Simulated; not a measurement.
```xyz
12
charge 0, multiplicity 1
Al   -1.1999    0.3818    0.5152
Si    1.8245   -0.6717    0.6950
C    -1.3311    0.3946   -1.4244
Cl   -0.2087    2.0225    1.4415
H     0.3388   -0.9471    0.6719
H    -2.0645   -0.5269    1.4780
H     2.1225    0.3819   -0.2969
H     2.1883   -0.2868    2.0734
H     2.4436   -1.9622    0.3058
H    -2.1923    0.9942   -1.7388
H    -0.4458    0.8317   -1.8930
H    -1.4753   -0.6120   -1.8277
```

Describe the molecule in this file.

Formula CH₈AlClSi. Judged by distances it falls into 2 fragments: CH4AlCl, SiH4. This geometry has C1 symmetry. Coordination: 1 Al trigonal planar; 1 Si tetrahedral; 1 C tetrahedral.

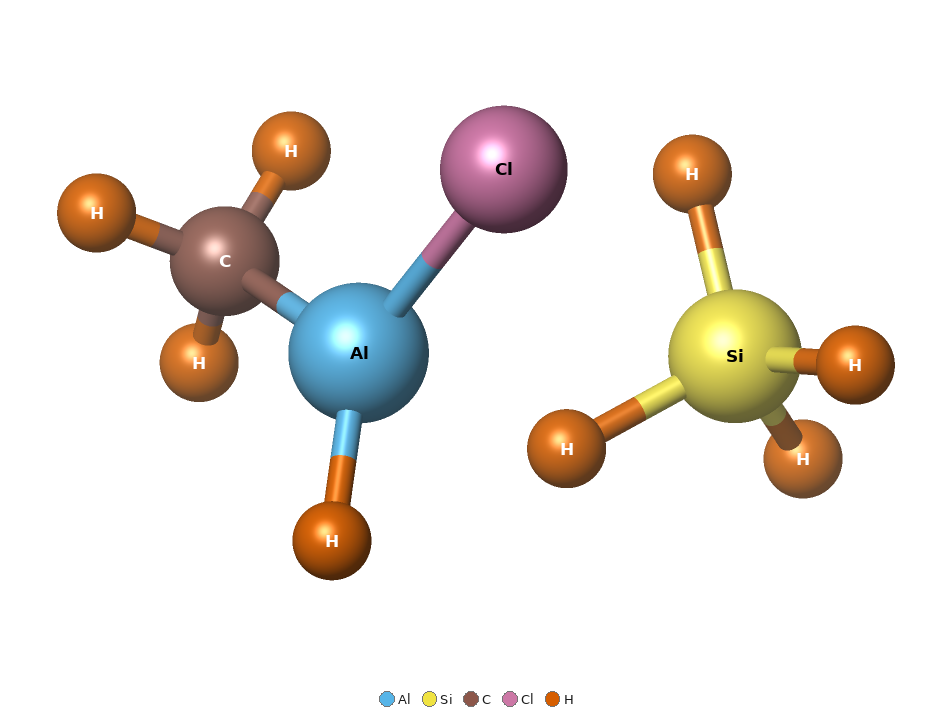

Simulated data, not a measurement (program: the program).
